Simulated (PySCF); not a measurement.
# Excited-state calculation of C6H9NSi

- system: C6H9NSi
- method: TDDFT OLYP/def2-SVPD, vertical, gas phase, core orbitals frozen in the response (PySCF 2.14.0)

The geometry comes from this level: GFN2-xTB. It belongs to a series of runs on one base structure; here: OLYP/def2-SVPD; 25 states; aux def2-qzvpp-jkfit.

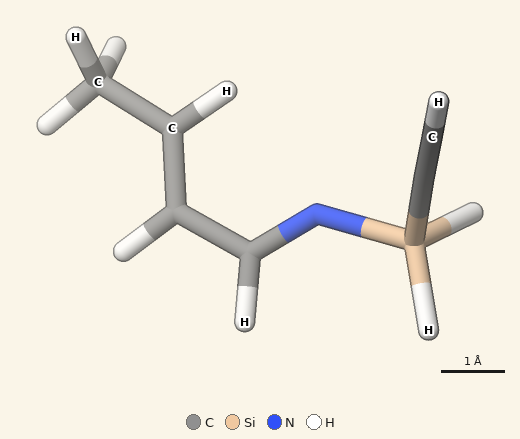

Fig. 1: The structure as given in the input (stick view, seen at a tilt). Bond lengths as drawn: C–C 1.20 to 1.48 Å, C–H 1.05 to 1.10 Å, C–N 1.26 Å, C–Si 1.85 Å, H–Si 1.46 to 1.47 Å and N–Si 1.71 Å.

## Input
```
{"job": {"kind": "uv", "xc": "OLYP", "basis": "def2-SVPD", "nstates": 25, "ntriplets": 0, "tda": false, "scf": {"aux": "def2-qzvpp-jkfit"}}, "charge": 0, "multiplicity": 1}
C     -3.678807     2.009777    -0.226499
C     -3.230429     0.898900    -0.136530
Si    -2.574733    -0.827929     0.003735
N     -0.874150    -0.621404    -0.035460
C      0.058774    -1.050803    -0.764370
C      1.446512    -0.694960    -0.542155
C      1.831406     0.138569     0.426897
C      3.233560     0.539548     0.701312
H     -4.066252     2.985494    -0.303741
H     -2.838517    -1.384053     1.332800
H     -3.204875    -1.633433    -1.055911
H     -0.115477    -1.725836    -1.615008
H      2.172881    -1.140137    -1.209466
H      1.068386     0.562587     1.066327
H      3.336610     1.619719     0.599966
H      3.927906     0.051645     0.021435
H      3.500208     0.284346     1.726760
```

The first line tells a small driver script what to run in PySCF; the rest is the geometry in Å.

Run on 1 CPU thread, shared host.

Command:
```bash
OMP_NUM_THREADS=1 python <driver script> task.json out
```

## Output
```
final grid: 138520 points
cycle   1  E = -577.6861600830  dE =  7.127e-01  |g| = 6.837e-01  |ddm| = 9.343e+00
cycle   2  E = -577.3049483500  dE =  3.812e-01  |g| = 1.359e+00  |ddm| = 4.453e+00
cycle   3  E = -577.7638599421  dE = -4.589e-01  |g| = 4.352e-01  |ddm| = 3.486e+00
cycle   4  E = -577.8130365733  dE = -4.918e-02  |g| = 8.682e-02  |ddm| = 7.427e-01
cycle   5  E = -577.8129436556  dE =  9.292e-05  |g| = 9.402e-02  |ddm| = 2.725e-01
cycle   6  E = -577.8152347221  dE = -2.291e-03  |g| = 1.754e-02  |ddm| = 1.254e-01
cycle   7  E = -577.8153070214  dE = -7.230e-05  |g| = 8.177e-03  |ddm| = 4.916e-02
cycle   8  E = -577.8153246755  dE = -1.765e-05  |g| = 2.502e-03  |ddm| = 1.468e-02
cycle   9  E = -577.8153263476  dE = -1.672e-06  |g| = 6.109e-04  |ddm| = 5.382e-03
cycle  10  E = -577.8153264571  dE = -1.096e-07  |g| = 1.278e-04  |ddm| = 1.625e-03
cycle  11  E = -577.8153264615  dE = -4.396e-09  |g| = 3.313e-05  |ddm| = 3.979e-04
cycle  12  E = -577.8153264617  dE = -1.852e-10  |g| = 2.039e-05  |ddm| = 8.908e-05
converged SCF energy = -577.8153264617

Static polarisability (au): isotropic 113.692, principal 80.560 108.761 151.754

Singlet excitations
state   eV       nm        f      main configurations
  1   3.1572    392.7   0.00008   H->L 1.00
  2   4.2689    290.4   0.00808   H-2->L 0.95
  3   4.3881    282.5   0.03865   H-3->L 0.86, H-1->L 0.10
  4   4.8030    258.1   0.00565   H->L+1 0.95
  5   4.9011    253.0   0.44951   H-1->L 0.75, H-3->L 0.10
  6   5.1328    241.6   0.00159   H->L+2 0.98
  7   5.3825    230.3   0.01709   H->L+3 0.95
  8   5.4887    225.9   0.01579   H-1->L+1 0.94
  9   5.7557    215.4   0.00548   H->L+4 0.91
 10   5.8269    212.8   0.00294   H-1->L+2 0.96
 11   5.8334    212.5   0.03751   H->L+5 0.92
 12   6.0141    206.2   0.01080   H-4->L 0.76, H-5->L 0.08
 13   6.0644    204.4   0.00173   H-2->L+1 0.82, H-3->L+1 0.11
 14   6.1048    203.1   0.00089   H-1->L+3 0.97
 15   6.1735    200.8   0.01888   H->L+6 0.98
 16   6.2632    198.0   0.00195   H->L+7 0.93
 17   6.2937    197.0   0.00448   H-3->L+1 0.58, H-2->L+2 0.27
 18   6.3412    195.5   0.00195   H-5->L 0.57, H-6->L 0.37
 19   6.3540    195.1   0.00216   H->L+8 0.83
 20   6.4047    193.6   0.00221   H-1->L+4 0.97
 21   6.4780    191.4   0.00182   H-1->L+5 0.89
 22   6.5209    190.1   0.00287   H-3->L+2 0.81, H-2->L+2 0.13
 23   6.5649    188.9   0.01236   H-6->L 0.40, H-5->L 0.18, H-1->L+6 0.13
 24   6.6207    187.3   0.00185   H-2->L+3 0.96
 25   6.6311    187.0   0.07549   H->L+9 0.87
```

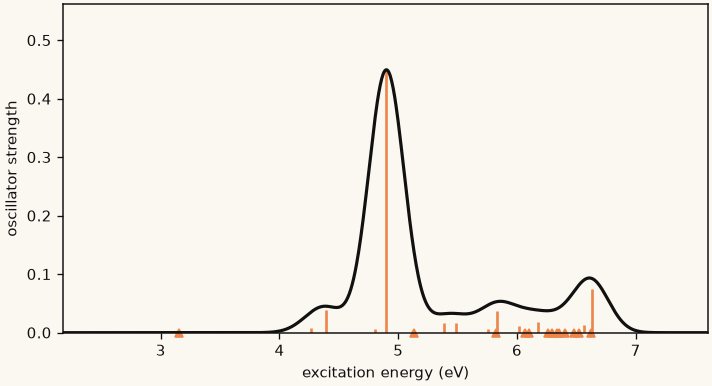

Fig. 2: Computed excitations as sticks (degenerate states added up, dark ones marked on the axis), with a Gaussian envelope of 0.35 eV full width at half maximum, scaled to the tallest. Of the 25 states the lowest lies at 3.16 eV (f = 0.000); the strongest line is at 4.90 eV, or 253 nm (f = 0.450).

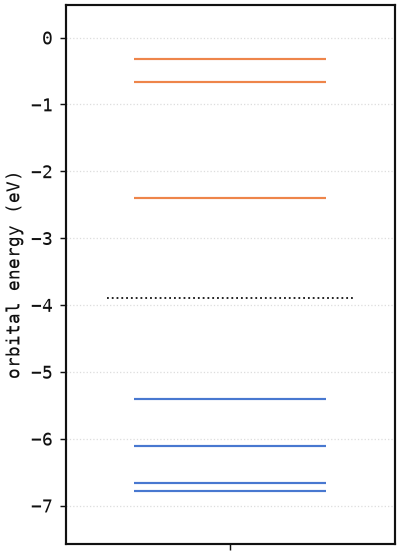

Fig. 3: Orbital energies near the frontier; the dotted line parts filled from empty levels, and levels within 0.02 eV of each other stand side by side. Highest filled −5.40 eV, lowest empty −2.40 eV, 3.00 eV apart.

## Results in brief

- outcome: converged
- total energy: −577.815326 hartree
- HOMO: −5.40 eV
- LUMO: −2.40 eV
- dipole moment: 2.12 D
- mean polarisability: 113.69 a.u.
- lowest excitation: 3.16 eV
- wall time: 1.8 min
- peak memory: 0.72 GiB

## Remarks

Settings chosen away from the usual ones: OLYP/def2-SVPD; 25 states; aux def2-qzvpp-jkfit.

Hardware: one thread of Arm Neoverse N1. The machine was shared with other jobs.
